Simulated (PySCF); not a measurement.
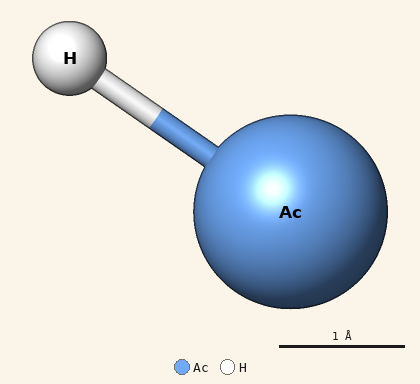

A diatomic species, drawn at its MP2/ANO-RCC-VDZP bond length. Charge 0, singlet. Program: PySCF 2.14.0; spin-free X2C-1e, Gaussian nucleus.

Give the equilibrium distance, the harmonic wavenumber and the dissociation energy to ground-configuration atoms with HSE06/ANO-RCC-VDZP; MP2/ANO-RCC-VDZP.

The species is AcH.

```json
{"level": "HSE06/ANO-RCC-VDZP", "r_e (Å)": "2.154", "ω_e (cm⁻¹)": "1376", "D_e (eV)": "2.80"}
{"level": "MP2/ANO-RCC-VDZP", "r_e (Å)": "2.156", "ω_e (cm⁻¹)": "1369", "D_e (eV)": "2.82"}
```

The run warned: spin symmetry breaks on the stretched side.
